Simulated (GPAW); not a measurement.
**Collinear magnetic orders of CoFeCo MgO4 CoFeCo 001 with GPAW**

Wanted: the moments of CoFeCo MgO4 CoFeCo 001 and the energy of each order that was tried.

Calculated with GPAW 26.7.0; PBE; plane waves with GPAW's PAW setups, scalar-relativistic.

### 1. Set-up

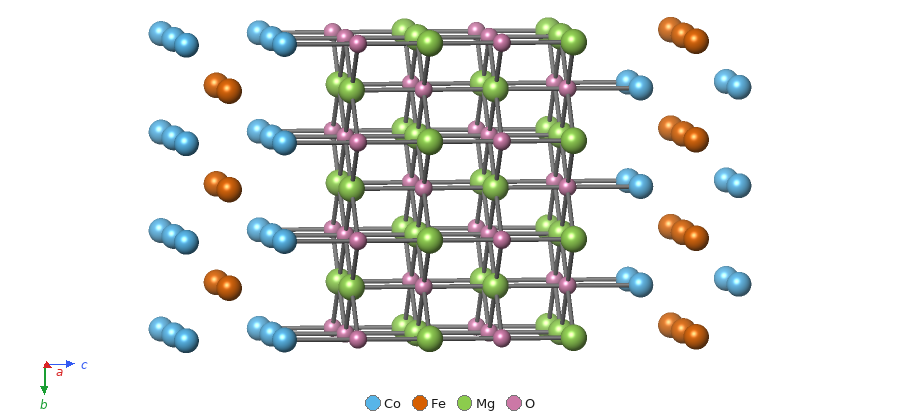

The cell as given, from the side, with the c axis across the page (cobalt blue, iron orange, magnesium green, oxygen pink). 2×3×1 cells are drawn. Some periodic images of atoms are drawn too.

The cell holds 14 atoms: 4 Co, 2 Fe, 4 Mg and 4 O. Cell: a = 2.866 Å, b = 2.866 Å, c = 28.364 Å, α = 90.0°, β = 90.0°, γ = 90.0°. metal(001) layers on top of O at 2.15 A, MgO layers 2.106 A apart, unrelaxed, 12 A of vacuum. Vacuum lies along c.

Coordinates:

```cif
data_structure
_symmetry_space_group_name_H-M 'P 1'
_symmetry_Int_Tables_number 1
_cell_length_a 2.8660
_cell_length_b 2.8660
_cell_length_c 28.3643
_cell_angle_alpha 90.000
_cell_angle_beta 90.000
_cell_angle_gamma 90.000
_cell_volume 232.98
loop_
_atom_site_label
_atom_site_type_symbol
_atom_site_fract_x
_atom_site_fract_y
_atom_site_fract_z
_atom_site_occupancy
Co1 Co 0.00000 0.00000 0.21153 1
Fe2 Fe 0.50000 0.50000 0.26218 1
Co3 Co 0.00000 0.00000 0.31283 1
Mg4 Mg 0.50000 0.50000 0.38863 1
O5 O 0.00000 0.00000 0.38863 1
Mg6 Mg 0.00000 0.00000 0.46288 1
O7 O 0.50000 0.50000 0.46288 1
Mg8 Mg 0.50000 0.50000 0.53712 1
O9 O 0.00000 0.00000 0.53712 1
Mg10 Mg 0.00000 0.00000 0.61137 1
O11 O 0.50000 0.50000 0.61137 1
Co12 Co 0.50000 0.50000 0.68717 1
Fe13 Fe 0.00000 0.00000 0.73782 1
Co14 Co 0.50000 0.50000 0.78847 1
```

### 2. Start 1: ferro ++++++

Parallel moments need no larger cell; this start tests for a ferromagnetic state only.

File order1.py:

```python
import json
import numpy as np
from ase import Atoms
from ase.parallel import paropen, parprint
from gpaw import GPAW

atoms = Atoms(['Co', 'Fe', 'Co', 'Mg', 'O', 'Mg', 'O', 'Mg', 'O', 'Mg', 'O', 'Co', 'Fe', 'Co'],
    cell=[[2.866, 0.0, 0.0],
         [0.0, 2.866, 0.0],
         [0.0, 0.0, 28.364318]],
    scaled_positions=[[0.0, 0.0, 0.211533],
         [0.5, 0.5, 0.262181],
         [0.0, 0.0, 0.312828],
         [0.5, 0.5, 0.388628],
         [0.0, 0.0, 0.388628],
         [0.0, 0.0, 0.462876],
         [0.5, 0.5, 0.462876],
         [0.5, 0.5, 0.537124],
         [0.0, 0.0, 0.537124],
         [0.0, 0.0, 0.611372],
         [0.5, 0.5, 0.611372],
         [0.5, 0.5, 0.687172],
         [0.0, 0.0, 0.737819],
         [0.5, 0.5, 0.788467]],
    pbc=True,
    magmoms=[1.8, 2.6, 1.8, 0.0, 0.0, 0.0, 0.0, 0.0, 0.0, 0.0, 0.0, 1.8, 2.6, 1.8])
atoms.calc = GPAW(mode={'name': 'pw', 'ecut': 600},
    xc='PBE',
    kpts={'size': (16, 16, 1), 'gamma': True},
    occupations={'name': 'fermi-dirac', 'width': 0.05},
    convergence={'density': 1e-05, 'energy': 1e-05},
    maxiter=200,
    mixer={'name': 'pulay', 'beta': 0.03, 'nmaxold': 8, 'weight': 100},
    symmetry={'tolerance': 1e-4},
    txt='order1.txt')
e = atoms.get_potential_energy(force_consistent=True)
res = {'free_energy': e, 'energy_sigma0': atoms.get_potential_energy(), 'fermi_energy': atoms.calc.get_fermi_level()}
res['moments'] = atoms.get_magnetic_moments().tolist()
res['total'] = atoms.get_magnetic_moment()
parprint('site moments (muB):', np.round(res['moments'], 3))
parprint(f"total moment: {res['total']:.3f} muB")
parprint(f'free energy: {e:.6f} eV')
atoms.calc.write('order1.gpw')
with paropen('results.json', 'w') as f:
    json.dump(res, f)
```

The run is started by

```bash
$ OMP_NUM_THREADS=1 mpirun -n 8 gpaw python order1.py > order1.log
```

What it wrote:

```text
site moments (muB): [ 1.871e+00  2.715e+00  1.749e+00 -5.000e-03  1.600e-02  2.000e-03
  1.000e-03  2.000e-03  1.000e-03 -5.000e-03  1.600e-02  1.749e+00
  2.715e+00  1.871e+00]
total moment: 12.612 muB
free energy: -94.492539 eV

--- order1.txt ---
Input parameters:
  mode=PW(ecut=600),
  convergence={'density': 1e-05, 'energy': 1e-05},
  kpts=MonkhorstPack(size=(16, 16, 1), gamma=True),
  maxiter=200,
  mixer=Pulay(name='pulay', nmaxold=8, beta=0.03, weight=100, sigma=0.015, g_ss=None),
  occupations=Occupations(name='fermi-dirac', width=0.05),
  symmetry=Symmetry(tolerance=0.0001),
  xc=XC(name='PBE')

Diagonalizing LCAO Hamiltonian
Converting LCAO to pw mode
   .------.
  /|      |
 * |      |
 | |      |
 | |      |
 | |      |
 | |      |
 | |      |
 | |  Co  |
 | |      |
 | |      |
 Fe|      |
 | |  Co  |
 | |      |
 | |      |
 | |  O   |
 Mg|      |
 | |  Mg  |
 O |      |
 | |      |
 | |  O   |
 Mg|      |
 | |  Mg  |
 O |      |
 | |      |
 | |      |
 Co|      |
 | |  Fe  |
 | |      |
 | |      |
 Co|      |
 | |      |
 | |      |
 | |      |
 | |      |
 | .------.
 |/      /
 *------*

Atoms  # Å, Bohr magnetons
|    | symbol |        x |        y |         z |    initial magnetic moments |
|----|--------|----------|----------|-----------|-----------------------------|
|  0 |     Co | 0.000000 | 0.000000 |  5.999989 | ( 0.0000,  0.0000,  1.8000) |
|  1 |     Fe | 1.433000 | 1.433000 |  7.436585 | ( 0.0000,  0.0000,  2.6000) |
|  2 |     Co | 0.000000 | 0.000000 |  8.873153 | ( 0.0000,  0.0000,  1.8000) |
|  3 |     Mg | 1.433000 | 1.433000 | 11.023168 | ( 0.0000,  0.0000,  0.0000) |
|  4 |      O | 0.000000 | 0.000000 | 11.023168 | ( 0.0000,  0.0000,  0.0000) |
|  5 |     Mg | 0.000000 | 0.000000 | 13.129162 | ( 0.0000,  0.0000,  0.0000) |
|  6 |      O | 1.433000 | 1.433000 | 13.129162 | ( 0.0000,  0.0000,  0.0000) |
|  7 |     Mg | 1.433000 | 1.433000 | 15.235156 | ( 0.0000,  0.0000,  0.0000) |
|  8 |      O | 0.000000 | 0.000000 | 15.235156 | ( 0.0000,  0.0000,  0.0000) |
|  9 |     Mg | 0.000000 | 0.000000 | 17.341150 | ( 0.0000,  0.0000,  0.0000) |
| 10 |      O | 1.433000 | 1.433000 | 17.341150 | ( 0.0000,  0.0000,  0.0000) |
| 11 |     Co | 1.433000 | 1.433000 | 19.491165 | ( 0.0000,  0.0000,  1.8000) |
| 12 |     Fe | 0.000000 | 0.000000 | 20.927733 | ( 0.0000,  0.0000,  2.6000) |
| 13 |     Co | 1.433000 | 1.433000 | 22.364329 | ( 0.0000,  0.0000,  1.8000) |

Unit cell  # Å
| periodic |        x |        y |         z |   lengths |    angles |
|----------|----------|----------|-----------|-----------|-----------|
|      yes | 2.866000 | 0.000000 |  0.000000 |  2.866000 | 90.000000 |
|      yes | 0.000000 | 2.866000 |  0.000000 |  2.866000 | 90.000000 |
|      yes | 0.000000 | 0.000000 | 28.364318 | 28.364318 | 90.000000 |

Number of symmetries: 8

BZ-sampling:
  Number of BZ points: 256
  Number of IBZ points: 45

  Monkhorst-Pack size: [16, 16, 1]
  Monkhorst-Pack shift: [0.03125, 0.03125, 0.0]

K-points  # in reciprocal-cell coordinates
|     |                                coordinates |     weight |
|-----|--------------------------------------------|------------|
|   0 | (  0.00000000,   0.00000000,   0.00000000) | 0.00390625 |
|   1 | (  0.06250000,   0.00000000,   0.00000000) | 0.01562500 |
|   2 | (  0.06250000,   0.06250000,   0.00000000) | 0.01562500 |
|   3 | (  0.12500000,   0.00000000,   0.00000000) | 0.01562500 |
|   4 | (  0.12500000,   0.06250000,   0.00000000) | 0.03125000 |
|   5 | (  0.12500000,   0.12500000,   0.00000000) | 0.01562500 |
|   6 | (  0.18750000,   0.00000000,   0.00000000) | 0.01562500 |
|   7 | (  0.18750000,   0.06250000,   0.00000000) | 0.03125000 |
|   8 | (  0.18750000,   0.12500000,   0.00000000) | 0.03125000 |
|   9 | (  0.18750000,   0.18750000,   0.00000000) | 0.01562500 |
| ... |                                            |            |
|  44 | (  0.50000000,   0.50000000,   0.00000000) | 0.00390625 |

Plane wave coefficients: 7826
Cutoff: 600.0 eV

Spin-components: 2 (collinear spins)
Bands:           82
Projectors:      76
Spin-degeneracy: 1
Datatype:        complex128

Parallelization:
  kpt:    8
  domain: 1
  band:   1

Density:
  Valence electrons: 116.0
  Components: 2
  Grid points: [ 18  18 162]
  Charge: 0.0  # |e|

Potential:
  Grid points: [ 18  18 162]

species:
  Co:
    name:    Cobalt
    Z:       27.0
    valence: 9
    core:    18
    charge:  0.0  # [|e|]
    compensation charges:
      type: gauss
      rc: 0.32  # [Å]
      lmax: 2
    cutoffs:
      filter: 1.87  # [Å]
      core: 2.55  # [Å]
    projectors
    | kind |    occ | energy [eV] | rcut [Å] |
    |------|--------|-------------|----------|
    |   4s |  2.000 |      -5.469 |    1.005 |
    |   4p |  0.000 |      -1.277 |    1.058 |
    |   3d |  7.000 |      -8.205 |    1.005 |
    |    s |        |      21.742 |    1.005 |
    |    p |        |      25.934 |    1.058 |
    |    d |        |      19.007 |    1.005 |

    Using partial waves for Co as LCAO basis

  Fe:
    name:    Iron
    Z:       26.0
    valence: 8
    core:    18
    charge:  0.0  # [|e|]
    compensation charges:
      type: gauss
      rc: 0.33  # [Å]
      lmax: 2
    cutoffs:
      filter: 2.06  # [Å]
      core: 2.67  # [Å]
    projectors
    | kind |    occ | energy [eV] | rcut [Å] |
    |------|--------|-------------|----------|
    |   4s |  2.000 |      -5.291 |    1.164 |
    |   4p |  0.000 |      -1.326 |    1.058 |
    |   3d |  6.000 |      -7.505 |    1.058 |
    |    s |        |      21.920 |    1.164 |
    |    p |        |      25.885 |    1.058 |
    |    d |        |      19.706 |    1.058 |

    Using partial waves for Fe as LCAO basis

  Mg:
    name:    Magnesium
    Z:       12.0
    valence: 10
    core:    2
    charge:  0.0  # [|e|]
    compensation charges:
      type: gauss
      rc: 0.33  # [Å]
      lmax: 2
    cutoffs:
      filter: 1.86  # [Å]
      core: 0.54  # [Å]
    projectors
    | kind |    occ | energy [eV] | rcut [Å] |
    |------|--------|-------------|----------|
    |   2s |  2.000 |     -79.840 |    1.090 |
    |   3s |  2.000 |      -4.705 |    1.090 |
    |   2p |  6.000 |     -46.613 |    1.085 |
    |   3p |  0.000 |      -1.330 |    1.085 |
    |    d |        |       0.000 |    1.037 |

    Using partial waves for Mg as LCAO basis

  O:
    name:    Oxygen
    Z:       8.0
    valence: 6
    core:    2
    charge:  0.0  # [|e|]
    compensation charges:
      type: gauss
      rc: 0.21  # [Å]
      lmax: 2
    cutoffs:
      filter: 1.17  # [Å]
      core: 0.83  # [Å]
    projectors
    | kind |    occ | energy [eV] | rcut [Å] |
    |------|--------|-------------|----------|
    |   2s |  2.000 |     -23.961 |    0.688 |
    |   2p |  4.000 |      -9.029 |    0.598 |
    |    s |        |       3.251 |    0.688 |
    |    p |        |      18.182 |    0.598 |
    |    d |        |       0.000 |    0.619 |

    Using partial waves for O as LCAO basis

Reference energy: -250811.737582  # eV

eigensolver:
  PPCG
  Converge bands: occupied
  niter=2

density mixing:
  Pulay-Mixer
  Linear mixing parameters: 0.03
  Old densities: 8
  Fourier metric: weight=100, sigma=0.015

occupation numbers:
  Fermi-Dirac:
    width: 0.0500  # eV

poisson solver:
  ecut: 4800.0  # eV

xc functional:
  name: PBE with 2 nearest neighbor stencil

convergence criteria:
- Maximum integral of absolute [dens]ity change: 1e-05 electrons / valence electron
- Maximum [total energy] change in last 3 cyles: 1e-05 eV / valence electron
- Maximum integral of absolute [eigenst]ate change: 4e-08 eV^2 / valence electron
maximum number of iterations: 200

SCF iterations
|iter     |      energy | eigst |  dens |  magmom |
|---------|-------------|-------|-------|---------|
|iter:   1|       0s | -100.726406 | +0.50 |       | +12.4215|
|iter:   2|      17s |  -99.637702 | -0.86 | -0.94 | +12.4114|
|iter:   3|      34s |  -98.918797 | -1.68 | -0.98 | +12.4050|
|iter:   4|      50s |  -94.481487 | -0.45 | -1.01 | +12.3466|
|iter:   5|      67s |  -94.198457 | -1.12 | -1.25 | +12.3454|
|iter:   6|      84s |  -94.146468 | -2.28 | -1.31 | +12.3593|
|iter:   7|     100s |  -94.162919 | -1.65 | -1.36 | +12.3998|
|iter:   8|     117s |  -94.203287 | -2.46 | -1.48 | +12.4184|
|iter:   9|     133s |  -94.399100 | -2.23 | -1.51 | +12.5005|
|iter:  10|     150s |  -94.425138 | -2.53 | -1.84 | +12.5192|
[... 28 iterations left out ...]
|iter:  39|     610s |  -94.453959c| -7.73c| -4.25 | +12.6117|
|iter:  40|     618s |  -94.453959c| -7.90c| -4.32 | +12.6117|
|iter:  41|     626s |  -94.453959c| -7.48c| -4.31 | +12.6118|
|iter:  42|     634s |  -94.453958c| -7.62c| -4.45 | +12.6119|
|iter:  43|     642s |  -94.453958c| -7.70c| -4.61 | +12.6119|
|iter:  44|     650s |  -94.453957c| -8.18c| -4.64 | +12.6119|
|iter:  45|     658s |  -94.453957c| -8.46c| -4.62 | +12.6119|
|iter:  46|     670s |  -94.453957c| -7.76c| -4.64 | +12.6121|
|iter:  47|     678s |  -94.453957c| -8.25c| -4.98 | +12.6122|
|iter:  48|     686s |  -94.453957c| -8.46c| -5.13c| +12.6122|

Converged in 48 steps
Energy contributions relative to reference atoms: (reference = -250811.737582)

Energy contributions:
  Kinetic:         114.466837
  Coulomb:         -93.261538
  Zero:              0.156874
  External:          0.000000
  Xc:             -115.777548
  Entropy:          -0.077164
  Spinorbit:         0.000000
  ----------------------------
  Free energy:     -94.492539
  Extrapolated:    -94.453957

dipole moment: (-46.646454, -46.646454, -0.000313)  # |e|*Ang

Total magnetic moment: (0.000000, 0.000000, 12.612207)

Local magnetic moments
|        x |        y |         z |
|----------|----------|-----------|
| 0.000000 | 0.000000 |  1.870829 |  # Co   0
| 0.000000 | 0.000000 |  2.715059 |  # Fe   1
| 0.000000 | 0.000000 |  1.748571 |  # Co   2
| 0.000000 | 0.000000 | -0.005422 |  # Mg   3
| 0.000000 | 0.000000 |  0.015596 |  # O    4
| 0.000000 | 0.000000 |  0.001564 |  # Mg   5
| 0.000000 | 0.000000 |  0.001136 |  # O    6
| 0.000000 | 0.000000 |  0.001564 |  # Mg   7
| 0.000000 | 0.000000 |  0.001136 |  # O    8
| 0.000000 | 0.000000 | -0.005422 |  # Mg   9
| 0.000000 | 0.000000 |  0.015596 |  # O   10
| 0.000000 | 0.000000 |  1.748571 |  # Co  11
| 0.000000 | 0.000000 |  2.715059 |  # Fe  12
| 0.000000 | 0.000000 |  1.870829 |  # Co  13

Fermi level: 4.031
Eigenvalues  # (at kpt = [0.000, 0.000, 0.000])
| band index |      eig [eV] | occ [0-1] |      eig [eV] | occ [0-1] |
|------------|---------------|-----------|---------------|-----------|
|          0 |       -71.422 |     1.000 |       -71.421 |     1.000 |
|        ... |               |           |               |           |
|         51 |         2.151 |     1.000 |         3.834 |     0.981 |
|         52 |         2.259 |     1.000 |         4.221 |     0.022 |
|         53 |         2.259 |     1.000 |         4.222 |     0.021 |
|         54 |         2.260 |     1.000 |         4.422 |     0.000 |
|         55 |         2.260 |     1.000 |         4.422 |     0.000 |
|         56 |         2.771 |     1.000 |         4.662 |     0.000 |
|         57 |         2.771 |     1.000 |         4.662 |     0.000 |
|         58 |         3.088 |     1.000 |         5.205 |     0.000 |
|         59 |         3.116 |     1.000 |         5.205 |     0.000 |
|         60 |         3.116 |     1.000 |         5.205 |     0.000 |
|         61 |         3.116 |     1.000 |         5.205 |     0.000 |
|         62 |         3.116 |     1.000 |         5.363 |     0.000 |
|         63 |         3.143 |     1.000 |         5.584 |     0.000 |
|         64 |         3.358 |     1.000 |         5.663 |     0.000 |
|         65 |         3.358 |     1.000 |         5.663 |     0.000 |
|         66 |         4.973 |     0.000 |         6.006 |     0.000 |
|        ... |               |           |               |           |
|         81 |        14.740 |     0.000 |        14.981 |     0.000 |

No gap
No difference between direct/indirect transitions
```

The job ended after 12 min (8 MPI ranks of Arm Neoverse V2, shared host; peak memory 3.5 GiB).

Spin moment in the augmentation sphere by atom:

| atom | spin moment in the augmentation sphere (μB) |
| --- | --- |
| Co1 | 1.87 |
| Fe2 | 2.72 |
| Co3 | 1.75 |
| Mg4 | -0.01 |
| O5 | 0.02 |
| Mg6 | 0.00 |
| O7 | 0.00 |
| Mg8 | 0.00 |
| O9 | 0.00 |
| Mg10 | -0.01 |
| O11 | 0.02 |
| Co12 | 1.75 |
| Fe13 | 2.72 |
| Co14 | 1.87 |

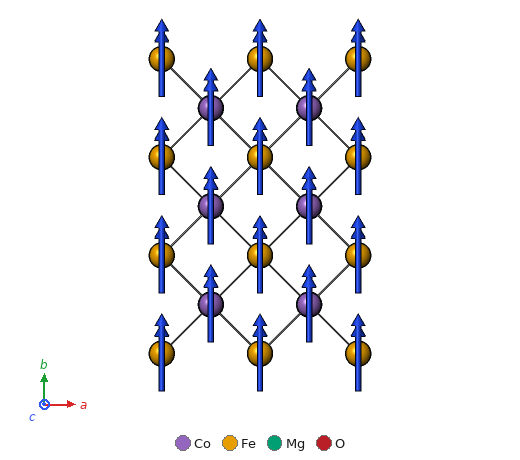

Spin moment in the augmentation sphere as arrows, the longest 2.72 μB. Up and down stand for the sign. Arrows give size and sign along the axis of quantisation, drawn up and down the page. O lies hidden behind other atoms in this view. 2×3×1 cells are drawn. Some periodic images of atoms are drawn too.

This step gave:

| Item | Value |
| --- | --- |
| magnetization | 12.61 μB |
| final state | ferromagnetic |

After 48 cycles the largest moment stands at 2.72 μB.

(Continued in part 2 of 2.)

[Logs and program files are shortened in this print: banners, set-up blocks, solver, clock and traceback lines can be left out without a mark of their own.]

[Logs are printed without paths, hosts, clocks, repeated set-up lines and the standing remarks that a program may print on its own settings, such as how far it seeks lower states.]

[Hosts, paths, dates, database ids (printed as entryN), source tags and the programs' standing remarks are cut or masked in the printed files.]

[Where a cell is said to come from a database of computed structures, the database is the Materials Project.]
